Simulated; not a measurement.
# A ladder of settings on generalised stacking fault on (112) of a Nb-Li solid solution (54 atoms), part 3 of 3

One fixed geometry of generalised stacking fault on (112) of a Nb-Li solid solution (54 atoms) is solved on a ladder of settings. A setting counts as converged where the r.m.s. difference of forces stays under 1 % of the r.m.s. force.

Kohn-Sham DFT, PBE, PAW (set soft_2), plane waves.

The cell: 30 Nb and 24 Li. The cell is under 6 Å thick along one periodic direction. The host structure and its lattice constant were typed by rule, without a check against the phase diagram.

So far. Step 9 (Cutoff 250 eV): Forces differ from the reference by 20 meV/Å r.m.s., 4.1 % of their size, over a tolerance of 1 %; the energy by +195 meV/atom and the pressure by -0.20 GPa. The setting is coarser than the default on purpose. Step 10 (Own harder PAW set (780 eV)): Forces differ from the reference by 0.14 meV/Å r.m.s., 0.028 % of their size. It took 87 s and 12 cycles; the reference's time can't be set against it, since the two runs asked for unlike analyses.

### 11. Other settings

Changed here: hamiltonian.pseudopotentials.kind = "nc" and scf.lower_state_search = "standard".

This step: Kohn-Sham DFT, PBE, norm-conserving pseudopotentials, plane waves.

Input file input.yaml:

```yaml
crystal:
  lattice:
    - [8.82021, 0.0, 0.0]
    - [0.0, 4.80111, 0.0]
    - [1.96003, 0.0, 25.14732]
  atoms:
    [... the 54 atom lines of step 2 ...]
kpoints:
  mp_grid: { grid: [2, 4, 1] }
hamiltonian:
  xc: pbe
  pseudopotentials: { kind: nc }
scf:
  occupations: { method: fermi_dirac, width: 0.1 }
  lower_state_search: standard
output:
  forces: true
  stress: true
  populations: intrinsic
  dos:
    method: { smearing: { sigma: 0.15 } }
    de: 0.1
    projected: { site_lists: { Li: [Li], Nb: [Nb] } }
  eigenvalues: true
```

Launch:

```sh
dft run input.yaml --threads 8 --pin off --max-ram 15872MiB --backend cpu --events-out ev --progress --plain --runs-dir out
```

Numbers of over 12 decimals in the logs are rounded to 6 here.

What it wrote:

```text
[...]
Crystal: 54 atoms, lattice volume = 1064.908 Å³
Basis set: ecut = 1115.666836 eV, 89997 PW (Γ), exchange–correlation on 200×108×576 points (8 copies of the dense FFT grid, shifted against one another)
Bands: 285, of which v1, the nominal top of the filled ones, is band 231 counted from 1 (230 counted from 0)
Symmetry: 1 space group operations
[...]
k-points: 6 of 8 (time reversal used)
[...]
SCF iter   1: F=—  HF=-58915.991573 eV  |F-HF|=—  |Δ(HF+E_count)|=         —  Δρ=7.88e-2  dr2=1.77e2  ethr=3.10e-3  ⟨swp⟩=13.0  Hψ=9946  notcnv=0
[...]
SCF iter  18: F=—  HF=-58882.509102 eV  |F-HF|=—  |Δ(HF+E_count)|=   2.24e-8  Δρ=2.19e-6  dr2=2.40e-7  ethr=2.37e-10  ⟨swp⟩=1.0  Hψ=1710  notcnv=0
SCF iter  19: F=-58882.509102 eV  HF=-58882.509102 eV  |F-HF|=2.72e-8  |Δ(HF+E_count)|=   3.46e-9  Δρ=1.14e-6  dr2=3.55e-8  ethr=2.16e-11  ⟨swp⟩=15.5  Hψ=8824  notcnv=0
SCF 1 converged in 19 iterations: F = -58882.509102 eV  dr2 = 3.55e-8
SCF converged after 19 iterations
Free energy (F): -58882.509102 eV
[...]
Internal energy: -58880.366655 eV  (E = F + TS)
E sigma→0 (E₀):  -58881.437878 eV
Entropy (-TS):   -2.142447 eV (-39.675 meV/atom)
Fermi energy:    9.273370 eV
[...]
Σ components = -58882.509102   (vs F -58882.509102, Δ=0.00e0)
--- Forces (eV/Å), atoms counted from 1 ---
  atom   1  Nb    -0.11087184     0.03037134     0.01552994
  atom   2  Nb     1.12433314    -0.01167297     0.36998839
  atom   3  Li    -0.08529187    -0.06874544    -0.05167996
  atom   4  Nb    -1.58581276     0.09033735    -0.18403172
[...]
atom  54  Li     0.07096356     0.00157239     0.14145801
  max |Σ_I F_I| component: 4.92e-5 eV/Å
--- Stress (GPa, compression-positive) ---
      -11.295435       0.029572       0.238020
        0.029572      -9.243674       0.042115
        0.238020       0.042115     -10.147086
  P = ⅓ Tr σ = -10.2287 GPa (-102.287 kbar)
--- Band table (eV; the first three rows and the last of 6) ---
[...]
--- intrinsic populations: 54 sites ---
  site symbol       q [e]
     0     Nb     13.1406
     1     Nb     13.3672
     2     Li      2.6392
[...]
53     Li      2.6439
  spilling = 0.000000 (of n_electrons = 462.000000)
```

Wall time 2.4 min (8 threads of Intel Xeon Platinum 8488C (Sapphire Rapids), shared host); peak memory 12 GiB.

Forces differ from the reference by 0.58 meV/Å r.m.s., 0.12 % of their size. It took 2.4 min and 19 cycles; the reference's time can't be set against it, since the two runs asked for unlike analyses.

### 12. All settings compared

Differences are against the plane-wave reference (Kohn-Sham DFT, PBE, PAW (set soft_2), plane waves), whose r.m.s. force component is 0.485 eV/Å. Energies are set beside the reference only for runs with its functional, potentials and electron count. The program adds a Pulay correction for the finite basis to its stress, so pressure follows the cutoff otherwise than in a code without one. Times are for 8 threads of Intel Xeon Platinum 8488C (Sapphire Rapids), shared host. The reference's time includes the DOS and grids, which some other runs skip.

```tsv
run	Δ force, r.m.s. (meV/Å)	share of r.m.s. force (%)	Δ energy (meV/atom)	Δ pressure (GPa)	cycles	time	host memory (GiB)
reference	-	-	-	-	9	27 s	5.7
support functions low	1.02	0.211	-0.552	0.015	16	56 s	2.1
functional RPBE	22.6	4.66	-	1.71	9	26 s	5.7
dispersion D4	6.64	1.37	-	-1.13	9	25 s	5.7
support functions high	0.103	0.0213	-0.411	-0.0022	23	2.5 min	3.7
functional LDA	95.9	19.8	-	-4.53	9	25 s	5.6
Γ point alone	630	130	-199	-2.06	10	3.8 s	1.4
cutoff 250 eV	20.0	4.12	195	-0.205	9	13 s	3.2
own harder PAW set (780 eV)	0.138	0.0284	-	-0.0011	12	87 s	12
hamiltonian.pseudopotentials.kind = "nc" and scf.lower_state_search = "standard"	0.585	0.121	-	0.0054	19	2.4 min	12
```

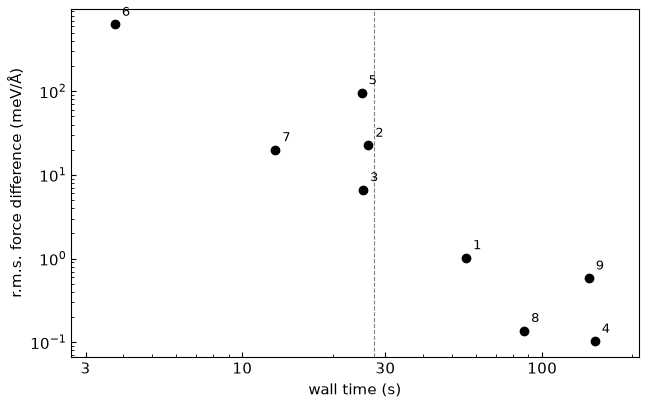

Force difference from the reference against wall time; the dashed line marks the reference's time. Points: 1 support functions low; 2 functional RPBE; 3 dispersion D4; 4 support functions high; 5 functional LDA; 6 Γ point alone; 7 cutoff 250 eV; 8 own harder PAW set (780 eV); 9 hamiltonian.pseudopotentials.kind = "nc" and scf.lower_state_search = "standard".

### 13. What the reference run shows

With the settings judged, the reference run is read for its physics.

Length of the force by element:

```tsv
element	coordination	atoms	mean length of the force (eV/Å)	spread	least	most
Li	all	24	0.205	0.102	0.0599	0.458
Nb	all	30	0.862	0.698	0.118	2.42
```

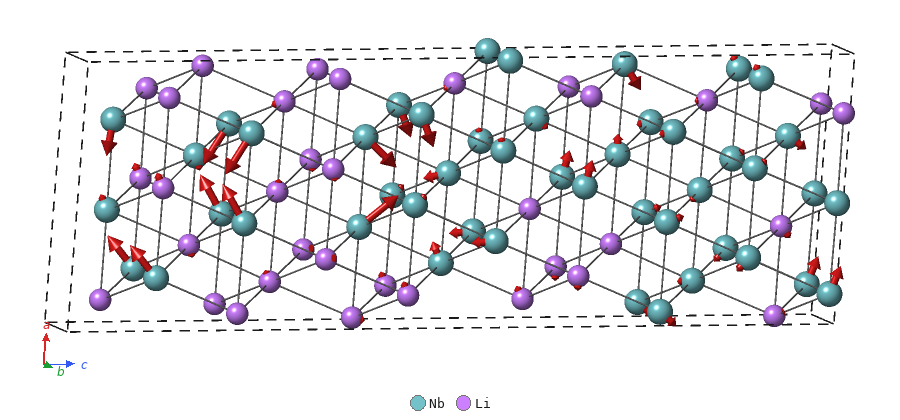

Forces as arrows; the longest in the cell is 2.42 eV/Å. Some periodic images of atoms are drawn too.

States in the cell by windows of 1 eV, zero at the Fermi level; the larger projections on atomic orbitals stand beside the total:

```tsv
from (eV)	to (eV)	total	Nb d	Nb s	Li s
-10	-6	0.0	0.0	0.0	0.0
-6	-5	0.2	0.0	0.2	0.0
-5	-4	3.9	0.1	3.0	0.7
-4	-3	9.9	1.5	6.1	2.2
-3	-2	34.8	21.8	8.1	4.2
-2	-1	58.6	48.6	4.2	4.5
-1	0	69.7	59.5	3.3	3.8
0	1	52.1	41.4	2.9	2.9
```

The stored curve holds about 177 of the 462 electrons; the rest, give or take the few that broadening carries across the Fermi level, lie in deeper levels below its range.

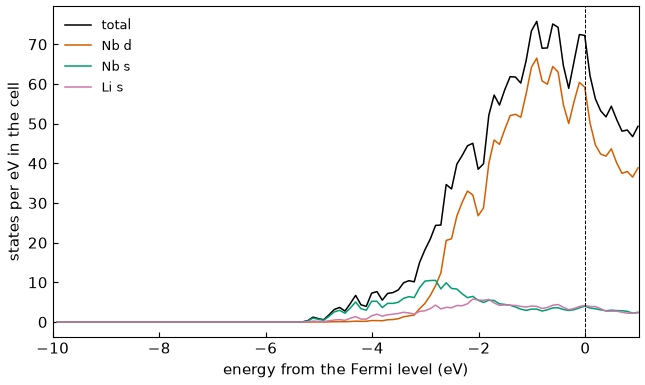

Total and projected density of states, with the broadening of the input.

The levels nearest the highest filled one (over half full), pooled over k-points and spins:

```tsv
level less the highest filled one (eV)	occupation
-0.0178	1.11
-0.0147	1.09
-0.0072	1.06
-0.0018	1.03
-0.0013	1.03
0	1.02
0.0114	0.963
0.0123	0.959
0.0141	0.95
0.0145	0.947
0.0168	0.936
0.0358	0.842
```

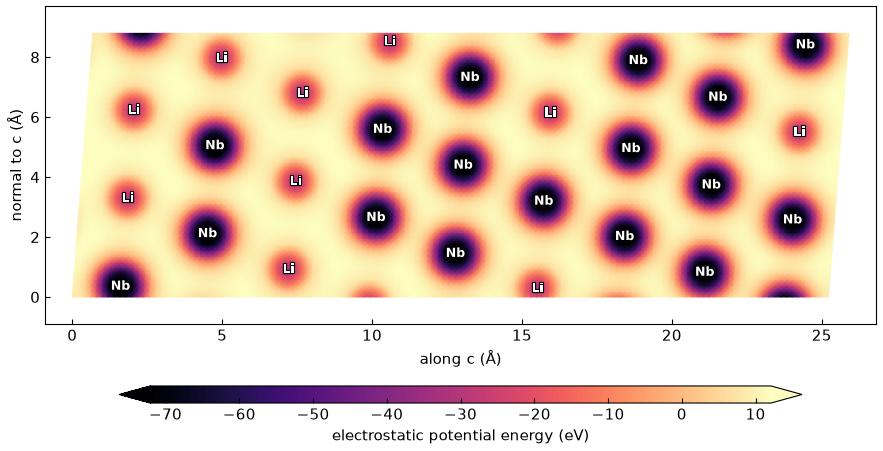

Electrostatic potential energy in the ca plane at fractional y = 0.000, with atoms of Nb and Li within 0.2 Å of it. With pseudopotentials it is smooth inside the atoms' cores, unlike the true potential. The map starts off the cell's origin, so that atoms lie inside it.

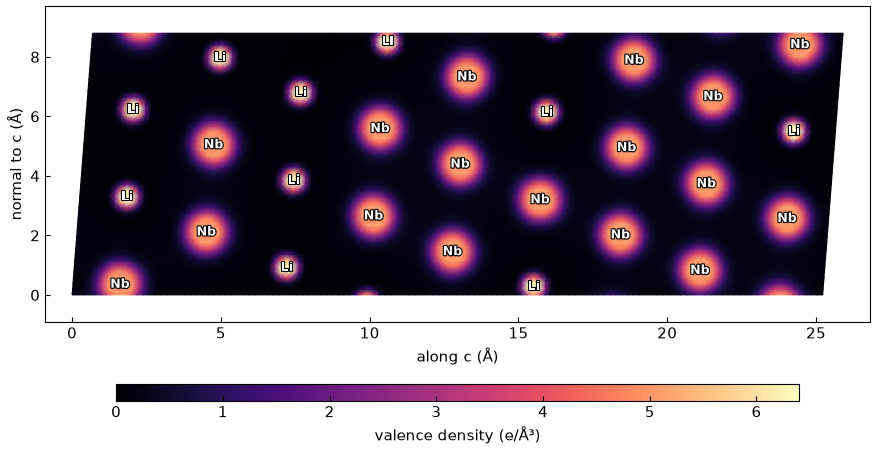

Valence density in the ca plane at fractional y = 0.000, with atoms of Nb and Li within 0.2 Å of it. It is the smooth field of the valence electrons, not physical close to the nuclei. The map starts off the cell's origin, so that atoms lie inside it.

Within 0.4 eV of the Fermi level the largest share is Nb d (88 % of the projected weight).

### 14. Local order

Bonds and neighbours are counted at the geometry of the runs.

Density 4.61 g/cm³, 19.72 Å³ an atom.

g(r), total and by pair (bins of 0.2 Å):

```tsv
r (Å)	total	Nb-Nb	Nb-Li	Li-Li
2.80	0.25	0.34	0.29	0.00
3.00	6.85	6.55	7.10	6.65
3.20	0.18	0.19	0.12	0.30
3.40	3.79	4.09	3.37	4.36
3.60	0.14	0.15	0.09	0.23
3.80	0.00	0.00	0.00	0.00
4.00	0.04	0.11	0.00	0.00
4.20	0.17	0.22	0.14	0.17
4.40	0.00	0.00	0.00	0.00
4.60	0.00	0.00	0.00	0.00
4.80	3.71	4.53	2.68	5.02
5.00	0.26	0.15	0.40	0.11
5.20	0.00	0.00	0.00	0.00
5.40	0.18	0.20	0.16	0.20
5.60	5.29	5.11	5.53	5.02
5.80	1.78	1.81	1.74	1.84
6.00	0.20	0.19	0.18	0.25
6.20	0.00	0.00	0.00	0.00
6.40	0.30	0.37	0.23	0.36
6.60	0.08	0.13	0.06	0.07
6.80	0.94	0.84	1.07	0.80
7.00	0.11	0.15	0.05	0.18
7.20	0.00	0.00	0.00	0.00
7.40	3.15	3.11	3.18	3.15
7.60	2.97	2.91	3.00	2.96
7.80	0.14	0.16	0.14	0.15
```

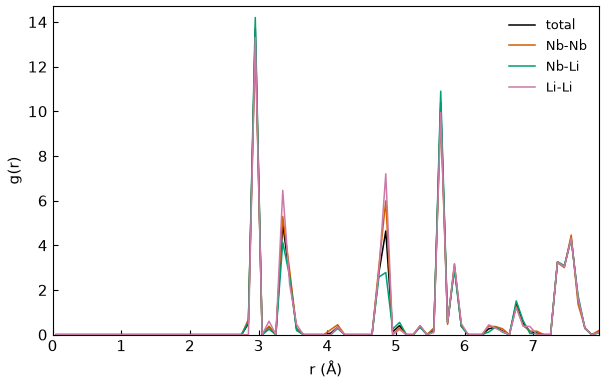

Pair distribution functions.

A closer look about Nb23, which bears the longest force: 15 atoms, nearest first, numbered in the order of the input, with positions taken from that point.

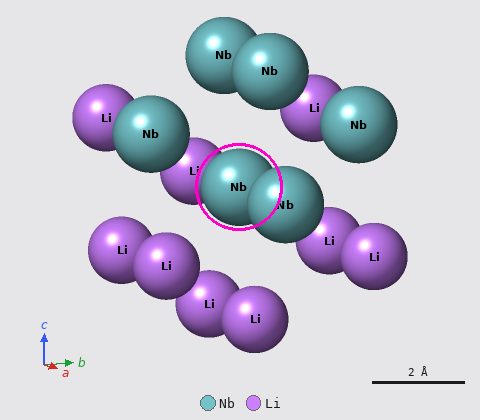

The atoms of the table, within 3.4 Å (arrows a, b, c point along x, y, z); some may hide others; the central atom is ringed.

```tsv
atom	x	y	z	distance (Å)	Fx	Fy	Fz (eV/Å)
Nb23	0.00	0.00	0.00	0.00	1.65	0.08	1.77
Li20	-0.99	-2.36	-1.40	2.92	0.02	-0.07	0.15
Nb26	0.97	-2.38	1.39	2.93	0.22	0.00	0.21
Nb22	2.94	0.02	-0.02	2.94	-1.32	-0.02	1.56
Nb29	-0.99	0.01	2.77	2.94	0.71	0.03	-0.34
Li17	0.97	0.01	-2.78	2.95	0.22	0.02	0.01
Nb26	0.97	2.42	1.39	2.95	0.22	0.00	0.21
Li24	-2.96	0.01	-0.01	2.96	-0.04	0.01	0.24
Li20	-0.99	2.44	-1.40	2.98	0.02	-0.07	0.15
Li19	1.95	-2.39	-1.39	3.38	-0.20	0.00	0.05
Li27	-1.98	-2.37	1.39	3.39	0.31	-0.05	-0.13
Nb28	1.94	0.02	2.78	3.39	-0.25	-0.02	-0.87
Li19	1.95	2.42	-1.39	3.40	-0.20	0.00	0.05
Li27	-1.98	2.43	1.39	3.43	0.31	-0.05	-0.13
Li18	-1.98	0.02	-2.80	3.43	0.19	0.00	-0.09
```

### 15. Outcome

| Item | Value |
| --- | --- |
| free energy per atom | -2619.4991 eV/atom |
| density | 4.606 g/cm³ |
| pressure | -10.23 GPa |
| r.m.s. force component | 0.4855 eV/Å |
| wall time of the 10 DFT runs | 9.3 min |

No finished run tests a higher cutoff or a denser k-mesh on its own, so convergence there is open, and in a cell without a clear gap sampling can be the largest error. Of the numerical variants, support functions high (0.021 %) and support functions low (0.21 %) stay within 1 % of the reference; cutoff 250 eV (4.1 %) and Γ point alone (130 %) lie over 1 %. Among the changes of functional, dispersion, potentials or spin set against this reference that can be judged, functional LDA moves the forces most, by 96 meV/Å r.m.s. (20 %). Left aside here: hamiltonian.pseudopotentials.kind = "nc" and scf.lower_state_search = "standard" (0.58 meV/Å). At 54 atoms the fastest of the runs at a preset level, support functions low, takes roughly 2.0 times the time of plane waves (whose run also made extra analyses, so the like-for-like ratio is larger), in 16 SCF cycles against 9. Differences between support functions and plane waves include what basis error the plane-wave run still has.

140 levels are partly filled, by over 2 % (on the run's k-points), as in a metal.

What to keep in mind: The geometry was built by rule, was displaced at random and isn't relaxed at this level: its force components are 0.49 eV/Å r.m.s. The pressure of -10 GPa shows the cell to be stretched for this functional.

[Logs are printed without paths, hosts, clocks, repeated set-up lines and the standing remarks that a program may print on its own settings, such as how far it seeks lower states.]

[Hosts, paths, dates, database ids (printed as entryN), source tags and the programs' standing remarks are cut or masked in the printed files.]
